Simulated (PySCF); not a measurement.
NMR shielding calculation of C$_{6}$H$_{11}$NO$_{2}$

System: C$_{6}$H$_{11}$NO$_{2}$.
Method: GIAO CAM-B3LYP/pcSseg-1 NMR shielding, non-relativistic, IEF-PCM dimethylsulfoxide (PySCF 2.14.0).

The geometry comes from this level: GFN2-xTB. Figures and captions count atoms from 1; the log counts them from 0 in places.

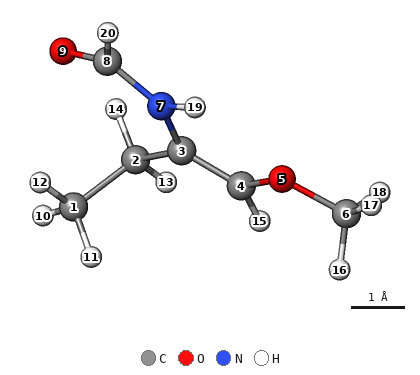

**Figure 1.** The input geometry (ball-and-stick view, seen at a tilt; atoms are numbered from 1 in the order of the input).

## Key numbers

| quantity | value |
| --- | --- |
| outcome | converged |
| total energy | −440.203114 hartree |
| HOMO | −7.07 eV |
| LUMO | 1.16 eV |
| dipole moment | 5.82 D |
| isotropic shielding, C | 18.1 to 165.5 ppm |
| isotropic shielding, O | −55.1 to 274.0 ppm |
| isotropic shielding, N | 110.1 ppm |
| isotropic shielding, H | 23.5 to 31.0 ppm |
| hardware | 1 CPU thread, shared host |
| wall time | 63 s |
| peak memory | 1.2 GiB |

## The input
```
{"job": {"xc": "CAM-B3LYP", "basis": "pcSseg-1", "solvent": "dimethylsulfoxide", "kind": "nmr", "pop": true}, "charge": 0, "multiplicity": 1}
C     -2.517259     0.210191    -0.153933
C     -1.259684     0.454208    -0.990509
C     -0.017249     0.256031    -0.176865
C      0.712123    -0.861235    -0.253759
O      1.826530    -1.051458     0.534011
C      2.566580    -2.212128     0.248822
N      0.385882     1.242792     0.737437
C     -0.102230     2.486373     0.930446
O     -1.033250     3.010598     0.371208
H     -3.401933     0.290658    -0.780106
H     -2.493388    -0.781010     0.294209
H     -2.589716     0.953122     0.635059
H     -1.239037    -0.238221    -1.833584
H     -1.284920     1.474688    -1.370917
H      0.453519    -1.659678    -0.933036
H      1.952459    -3.112666     0.354981
H      3.379626    -2.243189     0.972097
H      2.982803    -2.180369    -0.763841
H      1.195365     0.961061     1.273628
H      0.478630     3.010911     1.715813
```

The first line tells a small driver script what to run in PySCF; the rest is the geometry in Å.

Launched with:
```bash
OMP_NUM_THREADS=1 python <driver script> task.json out
```

## The program's output
```
coarse grid: 16576 points
cycle   1  E = -439.9358515277  dE =  1.602e+00  |g| = 9.586e-01  |ddm| = 3.921e+00
cycle   2  E = -439.7446201852  dE =  1.912e-01  |g| = 1.438e+00  |ddm| = 1.660e+00
cycle   3  E = -440.1065874181  dE = -3.620e-01  |g| = 1.169e-01  |ddm| = 1.049e+00
cycle   4  E = -440.1085664090  dE = -1.979e-03  |g| = 6.914e-02  |ddm| = 1.148e-01
cycle   5  E = -440.1094362294  dE = -8.698e-04  |g| = 1.069e-02  |ddm| = 4.430e-02
cycle   6  E = -440.1094608308  dE = -2.460e-05  |g| = 4.379e-03  |ddm| = 1.178e-02
cycle   7  E = -440.1094653974  dE = -4.567e-06  |g| = 1.255e-03  |ddm| = 4.552e-03
final grid: 159752 points
cycle   8  E = -440.2031060202  dE = -4.222e-05  |g| = 5.980e-03  |ddm| = 2.210e-02
cycle   9  E = -440.2031035421  dE =  2.478e-06  |g| = 7.311e-03  |ddm| = 8.306e-03
cycle  10  E = -440.2031135575  dE = -1.002e-05  |g| = 9.700e-04  |ddm| = 4.843e-03
cycle  11  E = -440.2031137409  dE = -1.834e-07  |g| = 2.451e-04  |ddm| = 7.603e-04
cycle  12  E = -440.2031137542  dE = -1.329e-08  |g| = 1.215e-04  |ddm| = 3.388e-04
cycle  13  E = -440.2031137574  dE = -3.251e-09  |g| = 3.392e-05  |ddm| = 1.060e-04
cycle  14  E = -440.2031137578  dE = -3.763e-10  |g| = 1.160e-05  |ddm| = 5.868e-05
```

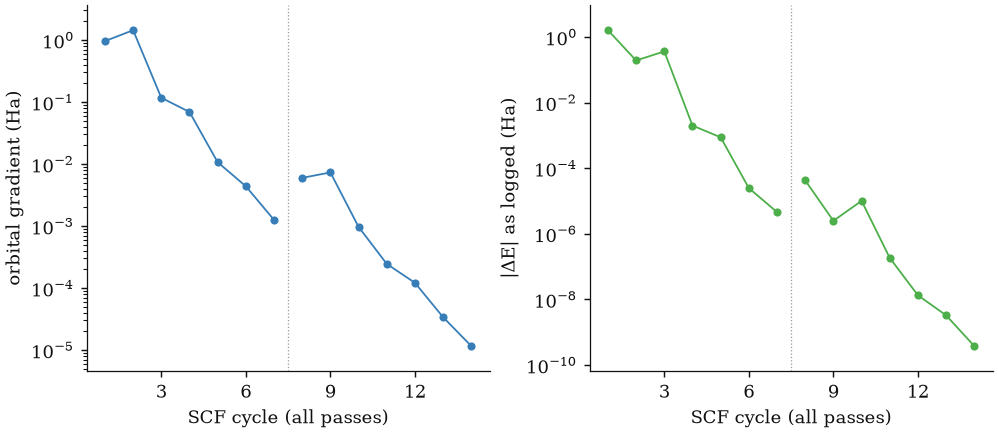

**Figure 2.** Convergence of the self-consistent field: orbital gradient and size of the energy change against the SCF cycle. The dotted line marks the change from a coarse to the final integration grid. The first 7 cycles use a coarse grid, the final grid takes over at cycle 8, and the field converges after 14 cycles in all.

```
converged SCF energy = -440.2031137578

GIAO shielding tensors (ppm)
atom      isotropic    diamagn.    paramagn.     s11        s22        s33       span
  0 C      165.494     246.940     -81.446    146.078    164.982    185.423     39.345
  1 C      158.863     247.153     -88.290    149.378    156.216    170.995     21.617
  2 C       52.198     258.199    -206.001    -40.336     63.822    133.107    173.443
  3 C       44.195     256.386    -212.191    -28.804     77.645     83.744    112.547
  4 O      274.026     402.156    -128.130    193.215    311.184    317.679    124.464
  5 C      124.048     240.645    -116.597     91.355     96.607    184.182     92.828
  6 N      110.141     332.885    -222.745    -16.661    169.106    177.976    194.637
  7 C       18.058     242.180    -224.122    -72.669     36.551     90.291    162.960
  8 O      -55.129     405.507    -460.636   -359.165   -152.278    346.056    705.221
  9 H       30.488      28.483       2.005     26.408     27.155     37.901     11.493
 10 H       30.970      31.138      -0.168     27.041     29.673     36.196      9.156
 11 H       30.146      31.346      -1.200     25.926     30.263     34.248      8.322
 12 H       29.834      32.196      -2.362     25.020     29.272     35.209     10.189
 13 H       28.258      31.977      -3.719     24.471     27.266     33.036      8.565
 14 H       26.001      35.731      -9.730     23.033     24.563     30.407      7.375
 15 H       27.841      28.268      -0.427     24.196     25.567     33.759      9.562
 16 H       27.684      27.340       0.343     23.692     25.577     33.782     10.089
 17 H       27.879      27.925      -0.046     24.179     25.460     33.998      9.819
 18 H       24.644      36.764     -12.120     18.211     26.357     29.364     11.153
 19 H       23.524      25.733      -2.209     18.541     24.403     27.627      9.086
```

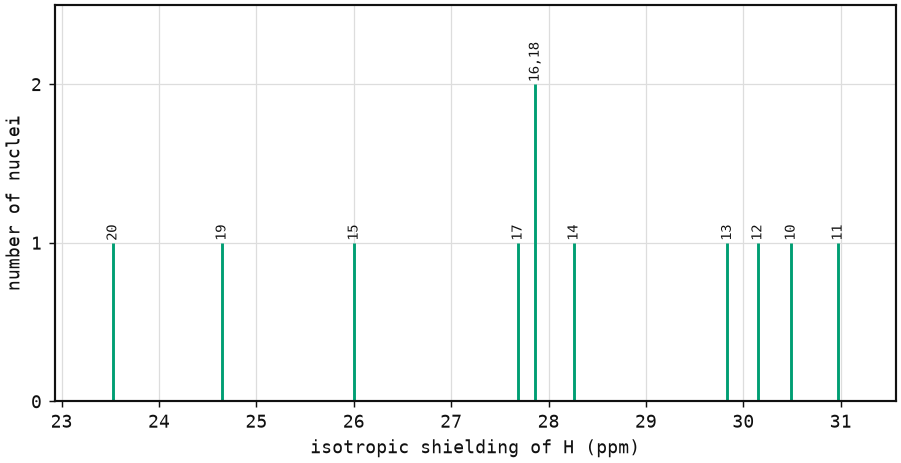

**Figure 3.** Isotropic shieldings of the hydrogen nuclei in this fixed geometry, labelled by atom number; shielding grows to the right, so chemical shift grows to the left. The least shielded is H20 (23.5 ppm), the most shielded H11 (31.0 ppm).

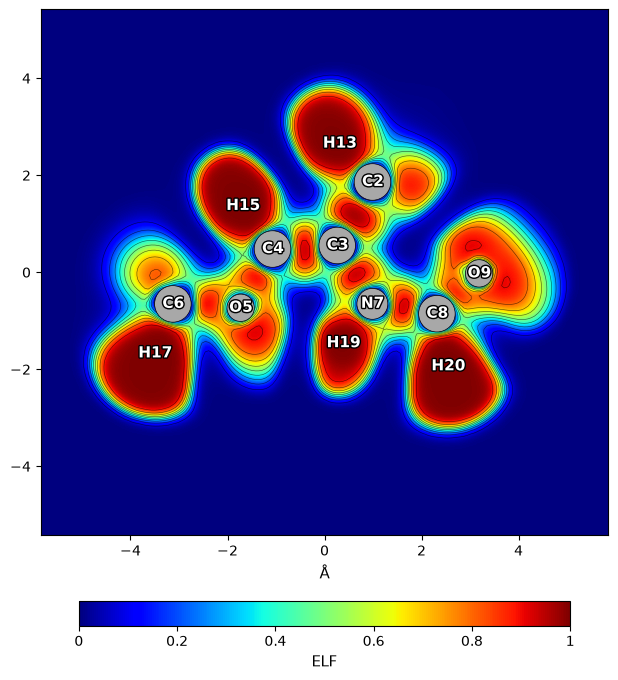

**Figure 4.** Electron localisation function on the plane of atoms C4, C3 and N7. Grey discs, where drawn, cover atomic cores. Atoms in the plane: C, O, N and H. C–O (1.21 Å): the ELF peaks at about 0.85 between the atoms (a multiple bond by its length, whose ELF region spreads away from the axis). C–C (1.34 Å): the ELF peaks at about 0.95 between the atoms; a double or triple bond. C–N (1.35 Å): the ELF peaks at about 0.90 between the atoms (a covalent bond). N–H (1.01 Å): the ELF climbs to about 1 towards the hydrogen, as it does in any bond to H (a covalent bond by its length). C–O (1.38 Å): the ELF peaks at about 0.90 between the atoms, which marks a polar covalent bond.

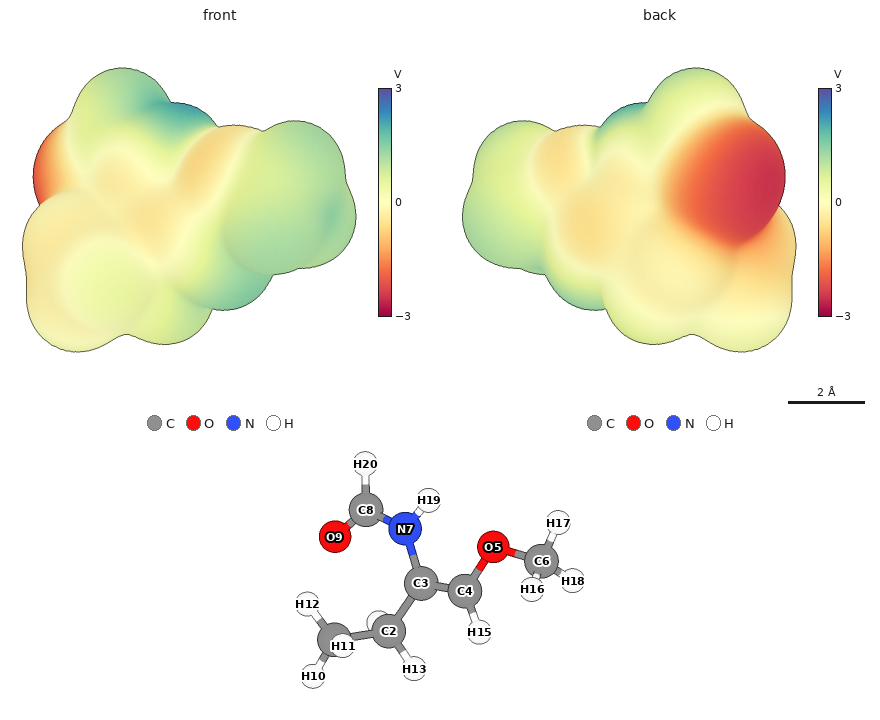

**Figure 5.** The molecular electrostatic potential painted on the density surface at 0.002 e/bohr³, seen at a tilt and from behind; the colour scale runs from red (negative) to blue (positive). The bare structure is drawn below in the same view. A positive charge is drawn to the negative regions and a negative charge to the positive ones. Its dipole moment is 5.82 D.

Hardware used: one thread of Arm Neoverse V1. The machine was shared with other jobs.
